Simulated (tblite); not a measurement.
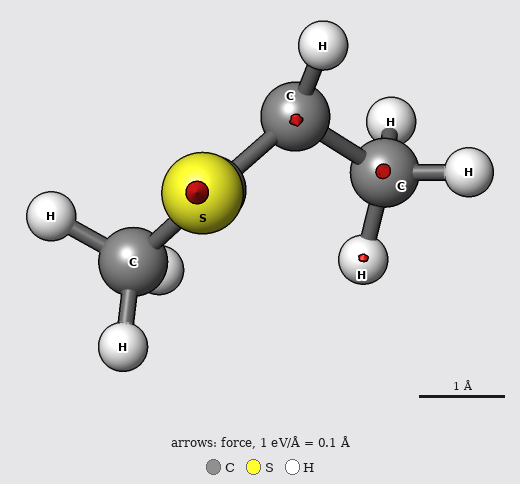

Starting geometry of C₄H₇S (multiplicity 2) with the computed forces as red arrows. A ball-and-stick model, seen from a free direction.

Level of theory: GFN2-xTB geometry optimisation, gas phase (tblite). 

Question: What follows when this structure is relaxed?

Answer: It isn't relaxed: the largest force vector, on the S atom, is 12.94 eV/Å. The final displacements have little in common with the starting forces (cosine between the two patterns 0.01). The atom that moves furthest after the best rigid fit is the S atom (1.23 Å). By element the largest moves are S 1.23 Å, H 0.90 Å, C 0.39 Å. Some distances before and after: C–S 1.453 → 1.719 Å, C–C 1.456 → 1.352 Å, C–H 1.127 → 1.092 Å, C–H 1.100 → 1.082 Å. Among the angles between lasting bonds that change: C–C–C 116.3° → 125.9°, C–C–H 115.8° → 109.8°, C–C–H 105.1° → 109.6°. Among other motions, groups turn about C–C by about 75°. After 90 geometry steps the energy has fallen by 185.1 kJ/mol.

Time and hardware: the GFN2-xTB geometry optimisation behind this (12 atoms in its input) took 0.33 s of wall time on one thread of Arm Neoverse V2, with a peak memory of 0.18 GiB. The host was shared with other jobs.
